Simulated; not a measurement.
# Pb2O: one candidate structure

Aim: relax Pb2O from this start, cubic Laves (C15) type (Fd-3m, No. 227), and see where it ends.

Method: DFT PBE, scalar-relativistic, plane waves, PAW.

**1. The structure to begin with**

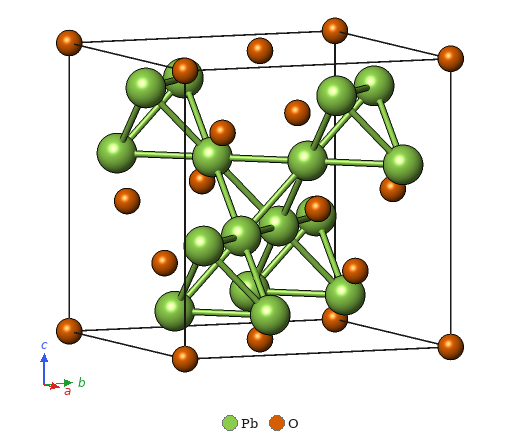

Start, viewed slightly off an axis; lead green, oxygen orange. Atoms on the faces are drawn again on the opposite ones. The cell drawn here is the conventional one.

Coordinates:

```
CELL_PARAMETERS angstrom
0.00000 4.27773 4.27773
4.27773 0.00000 4.27773
4.27773 4.27773 0.00000
ATOMIC_POSITIONS crystal
Pb 0.62500 0.62500 0.62500
Pb 0.12500 0.62500 0.62500
Pb 0.62500 0.62500 0.12500
Pb 0.62500 0.12500 0.62500
O 0.00000 0.00000 0.00000
O 0.25000 0.25000 0.25000
```

This is candidate A: cubic Laves (C15) type (Fd-3m, No. 227).

**2. A first look at the start (candidate A)**

input.yaml

```yaml
crystal:
  lattice:
    - [0.0, 4.277734883, 4.277734883]
    - [4.277734883, 0.0, 4.277734883]
    - [4.277734883, 4.277734883, 0.0]
  atoms:
    - { symbol: Pb, position: [0.625, 0.625, 0.625] }
    - { symbol: Pb, position: [0.125, 0.625, 0.625] }
    - { symbol: Pb, position: [0.625, 0.625, 0.125] }
    - { symbol: Pb, position: [0.625, 0.125, 0.625] }
    - { symbol: O, position: [0.0, 0.0, 0.0] }
    - { symbol: O, position: [0.25, 0.25, 0.25] }
basis:
  ecutwfc: 420
kpoints:
  mp_grid: { grid: [4, 4, 4] }
hamiltonian:
  xc: pbe
scf:
  occupations: { method: gaussian, width: 0.1 }
  lower_state_search: "off"
output:
  forces: true
  stress: true
  eigenvalues: true
```

Run with:

```
dft run input.yaml --threads 1 --pin off --max-ram 2560MiB --backend cpu --events-out ev --progress --plain --runs-dir out
```

Output (excerpt; [...] marks lines left out):

```text
Warning: RAYON_NUM_THREADS=1 ignored (pool sized by the plan → 1); use --threads N
[...]
Pseudopotentials: kind: paw
Pseudopotential: Pb, paw, valence charge 14, recommended cutoff 420 eV (normal), Pb.paw
Pseudopotential: O, paw, valence charge 6, recommended cutoff 420 eV (normal), O.paw
Functional definition: PBE
[...]
Crystal: 6 atoms, lattice volume = 156.557 Å³
Basis set: ecut = 420 eV, 3119 PW (Γ), exchange–correlation on 90×90×90 points (8 copies of the dense FFT grid, shifted against one another)
Bands: 41, of which v1, the nominal top of the filled ones, is band 34 counted from 1 (33 counted from 0)
Symmetry: 48 space group operations
Space group: Fd-3m (ITA 227), of the structure as read, at distance tolerance 5.4e-5 Å
k-points: 8 of 64
[...]
SCF iter   1: F=—  HF=-48750.626178 eV  |F-HF|=—  |Δ(HF+E_count)|=         —  Δρ=2.73e-3  dr2=1.64e-2  ethr=1.77e-3  ⟨swp⟩=8.9  Hψ=1582  notcnv=0
[...]
SCF iter   6: F=-48750.628085 eV  HF=-48750.628085 eV  |F-HF|=1.05e-8  |Δ(HF+E_count)|=   5.41e-7  Δρ=2.50e-6  dr2=1.04e-8  ethr=1.47e-10  ⟨swp⟩=9.9  Hψ=1592  notcnv=0
[...]
SCF converged after 6 iterations
Free energy (F): -48750.628085 eV
[...]
E sigma→0 (E₀):  -48750.621787 eV
Entropy (-TS):   -0.012596 eV (-2.099 meV/atom)
Fermi energy:    7.759929 eV
[...]
--- Forces (eV/Å), atoms counted from 1 ---
  atom   1  Pb     0.00000000    -0.00000000     0.00000000
  atom   2  Pb     0.00000000     0.00000000     0.00000000
  atom   3  Pb     0.00000000     0.00000000     0.00000000
  atom   4  Pb     0.00000000     0.00000000    -0.00000000
  atom   5  O      0.00000000    -0.00000000     0.00000000
  atom   6  O      0.00000000    -0.00000000    -0.00000000
[...]
--- Stress (GPa, compression-positive) ---
        3.431532       0.000000      -0.000000
       -0.000000       3.431532       0.000000
       -0.000000      -0.000000       3.431532
  P = ⅓ Tr σ = 3.4315 GPa (34.315 kbar)
--- Band table (eV; the first three rows and the last of 8) ---
[...]
```

Wall time 2.9 s (1 thread of Intel Xeon Platinum 8375C at 2.90GHz (Ice Lake), shared host); peak memory 0.46 GiB.

The probe gives pressure 3.4 GPa, largest force 0.00 eV/Å, gap on this mesh none (metal). The gap decides the next run's mesh: 8×8×8 points.

**3. Relaxing cell and atoms (candidate A)**

Edit input.yaml of step 2 so:

```diff
@@ -15,3 +15,3 @@
 kpoints:
-  mp_grid: { grid: [4, 4, 4] }
+  mp_grid: { grid: [8, 8, 8] }
 hamiltonian:
@@ -20,3 +20,2 @@
   occupations: { method: gaussian, width: 0.1 }
-  lower_state_search: "off"
 output:
@@ -25 +24,6 @@
   eigenvalues: true
+relax:
+  adjacent_minimum: "off"
+  f_tol: 0.01
+  max_steps: 80
+  cell: { stress_tol: 0.05 }
```

Run with:

```
dft run input.yaml --threads 1 --pin off --max-ram 2560MiB --backend cpu --events-out ev --progress --plain --runs-dir out
```

Output:

```text
Warning: RAYON_NUM_THREADS=1 ignored (pool sized by the plan → 1); use --threads N
Engine: dft, x86_64-unknown-linux-gnu
[... 4 set-up lines as earlier in the session ...]
  parameter kappa = 0.804
  parameter beta = 0.06672455060314922
  exchange = pbe_x(kappa = kappa, mu = beta*pi^2/3)
  correlation = pbe_c(beta = beta)
Crystal: 6 atoms, lattice volume = 156.557 Å³
Basis set: ecut = 420 eV, 3119 PW (Γ), exchange–correlation on 90×90×90 points (8 copies of the dense FFT grid, shifted against one another)
Bands: 41, of which v1, the nominal top of the filled ones, is band 34 counted from 1 (33 counted from 0)
[... 2 set-up lines as earlier in the session ...]
k-points: 29 of 512
Non-local potential: Pb, projectors of the file, l = 0: 2, l = 1: 2, l = 2: 2, l = 3: 2
Non-local potential: O, projectors of the file, l = 0: 2, l = 1: 2, l = 2: 1
PAW form: soft (Blöchl's): semilocal exchange-correlation on the pseudo side does not see the compensation charge
PAW one-centre angular grid: Pb, 590 points (default); XC on 64 Gauss nodes
PAW one-centre angular grid: O, 110 points (default); XC on 64 Gauss nodes
Initial density: superposition of atomic densities (neutral atoms: chi_scale 0, normalization atom), corrected by the library's trained network
Initial wavefunctions: pseudopotential atomic-orbital guess
Functional: x = pbe(κ = 0.804, μ = 0.2195149727645171), c = pbe(β = 0.06672455060314922)
SCF iter   1: F=—  HF=-48750.585587 eV  |F-HF|=—  |Δ(HF+E_count)|=         —  Δρ=2.08e-3  dr2=1.59e-2  ethr=1.77e-3  ⟨swp⟩=8.0  Hψ=5495  notcnv=0
preconditioner: auto → Kerker (q_TF=auto, 2.374 Å⁻¹)  [metal: Δε(μ)=0.025 eV  Ē_g=14.684 eV  σ=0.100 eV  W_gap=0.14  n_scr=26 (ndim 8)  ℏωp=24.5 eV  f_vac=0.003  D(μ)=6.34/eV (n_scr^D=58)]
SCF iter   2: F=—  HF=-48750.588261 eV  |F-HF|=—  |Δ(HF+E_count)|=   2.67e-3  Δρ=1.11e-3  dr2=4.79e-3  ethr=2.34e-5  ⟨swp⟩=2.2  Hψ=2082  notcnv=0
SCF iter   3: F=—  HF=-48750.588345 eV  |F-HF|=—  |Δ(HF+E_count)|=   8.37e-5  Δρ=2.19e-4  dr2=6.58e-5  ethr=7.04e-6  ⟨swp⟩=1.1  Hψ=1162  notcnv=0
SCF iter   4: F=—  HF=-48750.588420 eV  |F-HF|=—  |Δ(HF+E_count)|=   7.47e-5  Δρ=7.15e-5  dr2=2.11e-5  ethr=9.68e-8  ⟨swp⟩=2.1  Hψ=2174  notcnv=0
SCF iter   5: F=—  HF=-48750.588424 eV  |F-HF|=—  |Δ(HF+E_count)|=   4.61e-6  Δρ=2.88e-5  dr2=2.26e-6  ethr=3.10e-8  ⟨swp⟩=2.0  Hψ=1407  notcnv=0
SCF iter   6: F=—  HF=-48750.588426 eV  |F-HF|=—  |Δ(HF+E_count)|=   1.48e-6  Δρ=7.40e-6  dr2=1.48e-7  ethr=3.32e-9  ⟨swp⟩=2.0  Hψ=1524  notcnv=0
SCF iter   7: F=-48750.588426 eV  HF=-48750.588426 eV  |F-HF|=2.76e-9  |Δ(HF+E_count)|=   8.57e-8  Δρ=2.68e-6  dr2=1.13e-8  ethr=1.47e-10  ⟨swp⟩=9.1  Hψ=5186  notcnv=0
SCF 1 converged in 7 iterations: F = -48750.588426 eV  dr2 = 1.13e-8
relax step   1: F+E_penalty+E_count = -48750.58842575 eV  Δ(F+E_penalty+E_count) = +0.000e0 eV  max|allowed force component| = 6.939e-18 eV/Å  Δτ_max = 0.0000 Å  P = +3.097 GPa  Ω = 156.557 Å³  (7 SCF iters, dr2 threshold 1.00e-7 eV, accepted)
Crystal: 6 atoms, lattice volume = 174.279 Å³
Basis set: ecut = 420 eV, 3479 PW (Γ), exchange–correlation on 90×90×90 points (8 copies of the dense FFT grid, shifted against one another)
Initial density: handed on by an earlier stage of this run
Initial wavefunctions: those handed on with the density
iter 1 solved again at ethr=4.09e-4 eV; its pass at ethr=3.10e-3 eV (dr2=2.78e-1 eV) is discarded
SCF iter   1: F=—  HF=-48750.655338 eV  |F-HF|=—  |Δ(HF+E_count)|=         —  Δρ=8.84e-3  dr2=2.58e-1  ethr=4.09e-4  ⟨swp⟩=1.0  Hψ=7402  notcnv=0
preconditioner: auto → LDOS  [metal: Δε(μ)=0.011 eV  Ē_g=14.336 eV  σ=0.100 eV  W_gap=0.06  n_scr=26 (ndim 8)  ℏωp=23.2 eV  f_vac=0.017  D(μ)=6.70/eV (n_scr^D=58)  β→1.0]
SCF iter   2: F=—  HF=-48750.638011 eV  |F-HF|=—  |Δ(HF+E_count)|=   1.73e-2  Δρ=2.30e-3  dr2=1.77e-2  ethr=3.79e-4  ⟨swp⟩=1.0  Hψ=1189  notcnv=0
SCF iter   3: F=—  HF=-48750.637927 eV  |F-HF|=—  |Δ(HF+E_count)|=   8.39e-5  Δρ=7.49e-4  dr2=8.46e-4  ethr=2.60e-5  ⟨swp⟩=2.0  Hψ=2180  notcnv=0
SCF iter   4: F=—  HF=-48750.637680 eV  |F-HF|=—  |Δ(HF+E_count)|=   2.47e-4  Δρ=1.45e-4  dr2=4.37e-5  ethr=1.24e-6  ⟨swp⟩=2.0  Hψ=1961  notcnv=0
SCF iter   5: F=—  HF=-48750.637785 eV  |F-HF|=—  |Δ(HF+E_count)|=   1.05e-4  Δρ=1.85e-5  dr2=7.32e-7  ethr=6.42e-8  ⟨swp⟩=3.0  Hψ=2321  notcnv=0
SCF iter   6: F=-48750.637786 eV  HF=-48750.637786 eV  |F-HF|=1.17e-8  |Δ(HF+E_count)|=   3.95e-7  Δρ=3.57e-6  dr2=2.99e-8  ethr=8.82e-10  ⟨swp⟩=7.0  Hψ=4672  notcnv=0
SCF 2 converged in 6 iterations: F = -48750.637786 eV  dr2 = 2.99e-8
relax step   2: F+E_penalty+E_count = -48750.63778579 eV  Δ(F+E_penalty+E_count) = -4.936e-2 eV  max|allowed force component| = 6.144e-18 eV/Å  Δτ_max = 0.0000 Å  P = -1.459 GPa  Ω = 174.279 Å³  energy of the carried Pulay correction = -1.756e-2 eV  (6 SCF iters, dr2 threshold 6.00e-7 eV, accepted)
Crystal: 6 atoms, lattice volume = 168.182 Å³
Basis set: ecut = 420 eV, 3287 PW (Γ), exchange–correlation on 90×90×90 points (8 copies of the dense FFT grid, shifted against one another)
iter 1 solved again at ethr=3.64e-5 eV; its pass at ethr=3.10e-3 eV (dr2=2.47e-2 eV) is discarded
SCF iter   1: F=—  HF=-48750.676991 eV  |F-HF|=—  |Δ(HF+E_count)|=         —  Δρ=2.85e-3  dr2=2.56e-2  ethr=3.64e-5  ⟨swp⟩=1.9  Hψ=6234  notcnv=0
preconditioner: auto → Kerker (q_TF=auto, 2.346 Å⁻¹)  [metal: Δε(μ)=0.024 eV  Ē_g=14.438 eV  σ=0.100 eV  W_gap=0.13  n_scr=26 (ndim 8)  ℏωp=23.6 eV  f_vac=0.003  D(μ)=6.46/eV (n_scr^D=58)]
SCF iter   2: F=—  HF=-48750.675754 eV  |F-HF|=—  |Δ(HF+E_count)|=   1.24e-3  Δρ=1.33e-3  dr2=6.31e-3  ethr=3.64e-5  ⟨swp⟩=1.0  Hψ=1189  notcnv=0
SCF iter   3: F=—  HF=-48750.675342 eV  |F-HF|=—  |Δ(HF+E_count)|=   4.11e-4  Δρ=1.92e-4  dr2=1.53e-4  ethr=9.28e-6  ⟨swp⟩=1.0  Hψ=1190  notcnv=0
SCF iter   4: F=—  HF=-48750.675397 eV  |F-HF|=—  |Δ(HF+E_count)|=   5.44e-5  Δρ=6.47e-5  dr2=7.02e-6  ethr=2.24e-7  ⟨swp⟩=3.0  Hψ=2377  notcnv=0
SCF iter   5: F=—  HF=-48750.675399 eV  |F-HF|=—  |Δ(HF+E_count)|=   2.43e-6  Δρ=1.91e-5  dr2=1.37e-6  ethr=1.03e-8  ⟨swp⟩=3.0  Hψ=2410  notcnv=0
SCF iter   6: F=-48750.675400 eV  HF=-48750.675400 eV  |F-HF|=1.26e-7  |Δ(HF+E_count)|=   5.07e-7  Δρ=8.11e-6  dr2=1.68e-7  ethr=8.82e-10  ⟨swp⟩=6.8  Hψ=4597  notcnv=0
SCF 3 converged in 6 iterations: F = -48750.675400 eV  dr2 = 1.68e-7
relax step   3: F+E_penalty+E_count = -48750.67539983 eV  Δ(F+E_penalty+E_count) = -3.761e-2 eV  max|allowed force component| = 1.070e-17 eV/Å  Δτ_max = 0.0000 Å  P = -0.171 GPa  Ω = 168.182 Å³  energy of the carried Pulay correction = -1.173e-2 eV  (6 SCF iters, dr2 threshold 6.00e-7 eV, accepted)
[... 11 lines left out ...]
relax step   4: F+E_penalty+E_count = -48750.67647264 eV  Δ(F+E_penalty+E_count) = -1.073e-3 eV  max|allowed force component| = 1.561e-17 eV/Å  Δτ_max = 0.0000 Å  P = -0.007 GPa  Ω = 167.483 Å³  energy of the carried Pulay correction = -1.105e-2 eV  (6 SCF iters, dr2 threshold 7.33e-8 eV, accepted)
[... 10 lines left out ...]
relax step   5: F+E_penalty+E_count = -48750.69181668 eV  Δ(F+E_penalty+E_count) = -1.534e-2 eV  max|allowed force component| = 1.079e-17 eV/Å  Δτ_max = 0.0000 Å  P = +0.126 GPa  Ω = 167.483 Å³  stress off target by 1.26e-1 GPa  SCF on the basis re-selected at this cell (its energy is not comparable with the rows above)  (6 SCF iters)
[... 12 lines left out ...]
relax step   6: F+E_penalty+E_count = -48750.69153905 eV  Δ(F+E_penalty+E_count) = +2.776e-4 eV  max|allowed force component| = 1.099e-17 eV/Å  Δτ_max = 0.0000 Å  P = +0.010 GPa  Ω = 167.997 Å³  energy of the carried Pulay correction = -4.950e-4 eV  (6 SCF iters, dr2 threshold 3.95e-8 eV, accepted)
iter 1 solved again at ethr=5.85e-8 eV; its pass at ethr=3.10e-3 eV (dr2=3.98e-5 eV) is discarded
SCF iter   1: F=—  HF=-48750.691959 eV  |F-HF|=—  |Δ(HF+E_count)|=         —  Δρ=3.39e-5  dr2=1.62e-7  ethr=5.85e-8  ⟨swp⟩=3.8  Hψ=8982  notcnv=0
preconditioner: auto → Kerker (q_TF=auto, 2.347 Å⁻¹)  [metal: Δε(μ)=0.020 eV  Ē_g=14.443 eV  σ=0.100 eV  W_gap=0.11  n_scr=26 (ndim 8)  ℏωp=23.6 eV  f_vac=0.004  D(μ)=6.54/eV (n_scr^D=58)]
SCF iter   2: F=—  HF=-48750.692060 eV  |F-HF|=—  |Δ(HF+E_count)|=   1.01e-4  Δρ=1.70e-5  dr2=2.83e-8  ethr=2.38e-10  ⟨swp⟩=2.5  Hψ=2238  notcnv=0
SCF iter   3: F=—  HF=-48750.692069 eV  |F-HF|=—  |Δ(HF+E_count)|=   8.76e-6  Δρ=1.32e-6  dr2=5.06e-10  ethr=4.16e-11  ⟨swp⟩=2.0  Hψ=1615  notcnv=0
SCF iter   4: F=—  HF=-48750.692069 eV  |F-HF|=—  |Δ(HF+E_count)|=   4.62e-8  Δρ=1.86e-7  dr2=1.25e-10  ethr=1.00e-12  ⟨swp⟩=2.2  Hψ=2036  notcnv=0
iter 5 did not close the SCF: its close was put off for the readings that it lacked (scf_convergence_deferred on its scf_iter line)
SCF iter   5: F=-48750.692069 eV  HF=-48750.692069 eV  |F-HF|=2.18e-11  |Δ(HF+E_count)|=  2.91e-11  Δρ=8.01e-8  dr2=1.49e-11  ethr=1.00e-12  ⟨swp⟩=1.0  Hψ=1190  notcnv=0
iter 6 did not close the SCF: its close was put off for the readings that it lacked (scf_convergence_deferred on its scf_iter line)
SCF iter   6: F=-48750.692069 eV  HF=-48750.692069 eV  |F-HF|=7.28e-12  |Δ(HF+E_count)|=  1.46e-11  Δρ=1.83e-8  dr2=1.03e-12  ethr=1.00e-12  ⟨swp⟩=1.0  Hψ=1190  notcnv=0
iter 7 did not close the SCF: its close was put off for the readings that it lacked (scf_convergence_deferred on its scf_iter line)
SCF iter   7: F=-48750.692069 eV  HF=-48750.692069 eV  |F-HF|=1.46e-11  |Δ(HF+E_count)|=  2.18e-11  Δρ=8.53e-9  dr2=1.57e-13  ethr=1.00e-12  ⟨swp⟩=1.0  Hψ=1189  notcnv=0
iter 8 did not close the SCF: its close was put off for the readings that it lacked (scf_convergence_deferred on its scf_iter line)
SCF iter   8: F=-48750.692069 eV  HF=-48750.692069 eV  |F-HF|=2.91e-11  |Δ(HF+E_count)|=  7.28e-12  Δρ=2.19e-9  dr2=9.57e-15  ethr=1.00e-12  ⟨swp⟩=1.0  Hψ=1189  notcnv=0
SCF iter   9: F=-48750.692069 eV  HF=-48750.692069 eV  |F-HF|=1.46e-11  |Δ(HF+E_count)|=  1.46e-11  Δρ=5.75e-10  dr2=8.05e-16  ethr=1.00e-12  ⟨swp⟩=1.8  Hψ=2735  notcnv=0
SCF 7 converged in 9 iterations: F = -48750.692069 eV  dr2 = 8.05e-16
relax step   7: F+E_penalty+E_count = -48750.69206871 eV  Δ(F+E_penalty+E_count) = -5.297e-4 eV  max|allowed force component| = 1.272e-17 eV/Å  Δτ_max = 0.0000 Å  P = +0.012 GPa  Ω = 167.997 Å³  stress off target by 1.20e-2 GPa  SCF on the basis re-selected at this cell (its energy is not comparable with the rows above)  (9 SCF iters)
basis re-selected at this cell: Δ(F+E_penalty+E_count) = -5.297e-4 eV, ΔP = +0.002 GPa vs the last step (what re-selecting the basis moved, of the pressure what is left beyond the Pulay correction that the steps carried, after the strain that the cell walked since its last selection, with what the two solves' SCF thresholds leave and, on support functions, any second-order correction that the steps lacked; it is no measure of the basis error at this ecutwfc). This SCF's stress stands 1.20e-2 GPa from its target on what of the cell is left free (relax.cell.stress_tol is 5.00e-2 GPa) and its largest allowed force component is 1.27e-17 eV/Å (relax.f_tol is 1.00e-2 eV/Å): within both
SCF converged after 9 iterations
Free energy (F): -48750.692069 eV
Harris-Foulkes:  -48750.692069 eV  (|F-HF|=1.46e-11)
Internal energy: -48750.659384 eV  (E = F + TS)
E sigma→0 (E₀):  -48750.675726 eV
Entropy (-TS):   -0.032685 eV (-5.447 meV/atom)
Fermi energy:    6.994700 eV
--- Per-component energies (eV) ---
  E_band       = -369.900545
  E_kinetic    = 1489.226331
  E_local      = -5671.601738  (includes V_loc(G=0)·N_el)
  E_nonlocal   = 1496.155338
  E_hartree    = 2215.739179
  E_xc         = -1024.615254
  E_vxc        = -709.666290  (∫ρ·V_xc dr)
  E_paw        = -41934.648970  (= ΣΔE_a)
  E_vpaw       = -1405.497302  (= ΣTr[D̂ρ^β])
  E_aug_tail   = 0.004760  (compensation charges beyond the density's cutoff)
  E_ewald      = -5320.919029
  E_smearing   = -0.032685  (= −TS)
  E_closure    = 0.000000  (closes the sum)
  Σ components = -48750.692069   (vs F -48750.692069, Δ=0.00e0)
--- Forces (eV/Å), atoms counted from 1 ---
  atom   1  Pb    -0.00000000     0.00000000     0.00000000
  atom   2  Pb    -0.00000000     0.00000000    -0.00000000
  atom   3  Pb    -0.00000000     0.00000000     0.00000000
  atom   4  Pb    -0.00000000     0.00000000     0.00000000
  atom   5  O     -0.00000000    -0.00000000    -0.00000000
  atom   6  O      0.00000000     0.00000000     0.00000000
  max |Σ_I F_I| component: 6.94e-18 eV/Å
--- Stress (GPa, compression-positive) ---
        0.011997      -0.000000      -0.000000
       -0.000000       0.011997      -0.000000
       -0.000000      -0.000000       0.011997
  P = ⅓ Tr σ = 0.0120 GPa (0.120 kbar)
--- Band table (eV; the first three rows and the last of 29) ---
  k-point 0: bands = ["-11.0353", "-10.7776", "-10.7776", "-10.7776", "-10.7486", "-10.7486", "-10.4250", "-10.4250", "-10.4250", "-10.2198", "-10.2198", "-10.2198", "-10.1927", "-10.1927", "-10.1161", "-10.1161", "-10.1161", "-9.9255", "-9.9255", "-9.9255", "-8.3668", "-8.2369", "-4.5215", "0.2715", "0.2715", "0.2715", "1.8056", "4.4884", "4.4884", "4.4884", "6.0074", "6.0074", "6.0074", "6.7491", "6.7491", "7.0336", "7.0336", "7.0336", "12.1996", "13.6691", "13.6691"]
  k-point 1: bands = ["-11.0125", "-10.7702", "-10.7653", "-10.7653", "-10.7306", "-10.7306", "-10.4251", "-10.4184", "-10.4184", "-10.2256", "-10.2256", "-10.2199", "-10.1967", "-10.1967", "-10.1446", "-10.1184", "-10.1184", "-9.9546", "-9.9546", "-9.9255", "-8.3608", "-8.2386", "-4.4681", "-0.3525", "0.2227", "0.2227", "2.3924", "4.6092", "4.6092", "4.7103", "5.8698", "5.8698", "6.0905", "6.9084", "6.9931", "6.9931", "7.0584", "7.0584", "12.4349", "13.0413", "13.0413"]
  k-point 2: bands = ["-10.9572", "-10.7545", "-10.7545", "-10.7416", "-10.6560", "-10.6560", "-10.4251", "-10.3991", "-10.3991", "-10.2483", "-10.2483", "-10.2245", "-10.2201", "-10.2028", "-10.2028", "-10.1308", "-10.1308", "-10.0283", "-10.0283", "-9.9255", "-8.3452", "-8.2438", "-4.3132", "-1.2721", "0.1140", "0.1140", "3.0602", "4.8133", "4.8133", "5.4857", "5.8190", "5.8190", "6.3031", "6.6510", "7.0357", "7.0357", "7.5482", "7.5482", "11.7289", "11.7289", "12.3032"]
  k-point 28: bands = ["-10.6900", "-10.6900", "-10.6830", "-10.6830", "-10.4692", "-10.4692", "-10.4307", "-10.4307", "-10.3386", "-10.3386", "-10.3322", "-10.3322", "-10.2756", "-10.2756", "-10.2149", "-10.2149", "-10.1379", "-10.1379", "-10.1153", "-10.1153", "-8.2826", "-8.2826", "-3.2332", "-3.2332", "-0.3743", "-0.3743", "4.9903", "4.9903", "5.8795", "5.8795", "6.3830", "6.3830", "6.6935", "6.6935", "6.9753", "6.9753", "8.9083", "8.9083", "9.2671", "9.2671", "11.6910"]
--- Relaxed structure (5 steps of the walk, 5 accepted, 2 SCFs on fresh bases) ---
  F+E_penalty+E_count = -48750.69206871 eV   max|allowed force component| = 1.272e-17 eV/Å   (the final SCF, on the basis selected at the relaxed cell)
  cell:  # Å, volume = 167.9972 Å³
    - [-7.881904481334143e-35, 4.379494974028157, 4.379494974028157]
    - [4.379494974028157, -2.64322415526971e-34, 4.379494974028157]
    - [4.379494974028157, 4.379494974028157, -4.514181160393437e-34]
  atoms:
    - { symbol: Pb, position: [0.6250000000000001, 0.6250000000000001, 0.6250000000000001] }
    - { symbol: Pb, position: [0.1250000000000001, 0.6250000000000001, 0.6250000000000001] }
    - { symbol: Pb, position: [0.6250000000000001, 0.6250000000000001, 0.1250000000000001] }
    - { symbol: Pb, position: [0.6250000000000001, 0.1250000000000001, 0.6250000000000001] }
    - { symbol: O, position: [-8.839195505480383e-35, -1.262426420469763e-34, 6.47279478542252e-35] }
    - { symbol: O, position: [0.25, 0.25, 0.25] }
```

Wall time 75 s (1 thread of Intel Xeon Platinum 8375C at 2.90GHz (Ice Lake), shared host); peak memory 0.55 GiB.

Step by step:

```
step  energy from step 1 (eV/cell)  largest force component (eV/Å)  pressure (GPa)  volume (Å³)
   1                        0.0000                          0.0000            3.10       156.56
   2                       -0.0494                          0.0000           -1.46       174.28
   3                       -0.0870                          0.0000           -0.17       168.18
   4                       -0.0880                          0.0000           -0.01       167.48
   5                       -0.1034                          0.0000            0.13       167.48
   6                       -0.1031                          0.0000            0.01       168.00
   7                       -0.1036                          0.0000            0.01       168.00
```

Step 1 is the start. Steps 5, 7 each repeat the geometry before them on a plane-wave basis chosen anew, so the energy can jump there without any move.

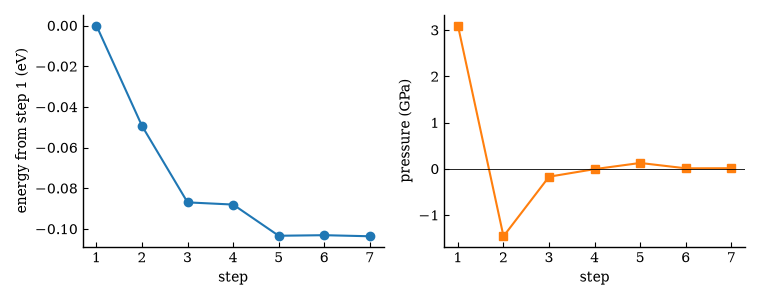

Energy and pressure along the relaxation.

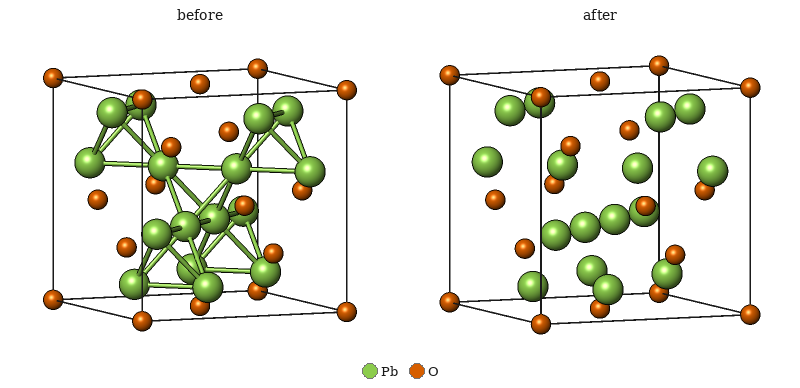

The structure before (left) and after (right) the relaxation, drawn at the same scale.

Lengths and angles in the start's conventional setting:

|  | before | after | change |
| --- | --- | --- | --- |
| a (Å) | 8.555 | 8.759 | +2.4 % |
| b (Å) | 8.555 | 8.759 | +2.4 % |
| c (Å) | 8.555 | 8.759 | +2.4 % |
| volume (Å³/atom) | 26.09 | 28.00 | +7.3 % |
| shortest distance (Å) | 3.025 | 3.097 | +2.4 % |
| space group (0.01 Å) | Fd-3m | Fd-3m | same |

The run keeps the 48 symmetry operations of the start, so it could not have lowered the symmetry.

(Continued in part 2 of 2.)
